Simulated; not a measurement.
## SnS2 monolayer (2H): energy less the reference against strain, fitted and tested on a withheld row

System: SnS2 monolayer (2H), 1 Sn and 2 S in the cell.

Method: DFT PBE, scalar-relativistic, plane waves, PAW; PAW set soft_1. Settings shared by all rows: cutoff 420 eV. The width is clamped, so the contraction across the strain that a free sheet shows is left out. Spin-orbit coupling is left out, which can matter for the heavy elements here. The starting cell was built on a prototype and not taken from a measurement. Only the zone centre was solved, so an instability at another wavevector cannot show here.

Energies are extrapolated to zero smearing, and E0 is that at rest; imaginary frequencies occur in the series; the cell is clamped and the atoms are relaxed.

Computed values, one withheld:

```csv
strain (%),energy less the reference (meV/atom)
-3,?
-2,4.35
-1,1.07
0,0.00
1,1.04
2,4.07
3,8.98
4,15.67
5,24.02
```

Fit the rows given and predict the energy less the reference at strain = -3 %.

**Law.** Counted from rest, the energy starts with the square of the strain, and a cubic term holds the first anharmonic part. In symbols, E = c2 x² + c3 x³, x in %, with energy less the reference in meV/atom.

**Fit.** Least squares on 7 rows gives c2 = 1.0525 and c3 = -0.018312.

| strain (%) | computed | fit | computed − fit |
| --- | --- | --- | --- |
| -2 | 4.35 | 4.356 | -0.006 |
| -1 | 1.07 | 1.071 | -0.001 |
| 1 | 1.04 | 1.034 | 0.006 |
| 2 | 4.07 | 4.064 | 0.006 |
| 3 | 8.98 | 8.978 | 0.002 |
| 4 | 15.67 | 15.668 | 0.002 |
| 5 | 24.02 | 24.023 | -0.003 |

The cubic term is negative, so stretching costs less than compression of the same size.

**Prediction.** At strain = -3 % the law predicts 9.967 meV/atom. The computed value is 9.95 meV/atom, 0.017 below the prediction. The row lies beyond the fitted rows, so this is an extrapolation. The miss is 3.8 times the rms residual of the fit, 0.004.

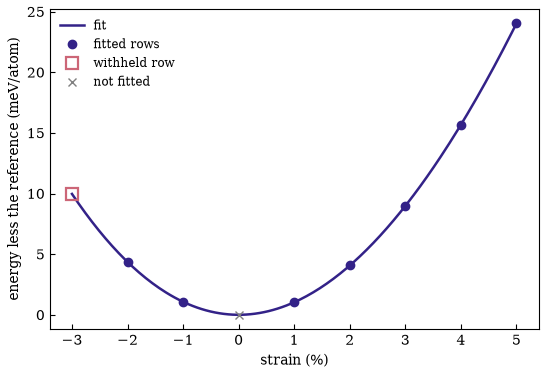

The rows, the fitted law and the withheld row.

Measured cost of this study's runs, whether or not they are used above (PBE, SnS2, 3 atoms, cutoff 420 eV), all on 4 threads of Arm Neoverse V1, shared host:

| run | k-mesh | runs | wall time |
| --- | --- | --- | --- |
| cell relaxation | 6×6×1 | 1 | 11 s |
| cell relaxation | 9×9×1 | 2 | 12 to 15 s each |
| DFPT phonons | 9×9×1 | 9 | 29 to 39 s each |
| relaxation of atoms | 9×9×1 | 8 | 17 to 22 s each |

[Logs are printed without paths, hosts, clocks, repeated set-up lines and the standing remarks that a program may print on its own settings, such as how far it seeks lower states.]

[Hosts, paths, dates, database ids (printed as entryN), source tags and the programs' standing remarks are cut or masked in the printed files.]
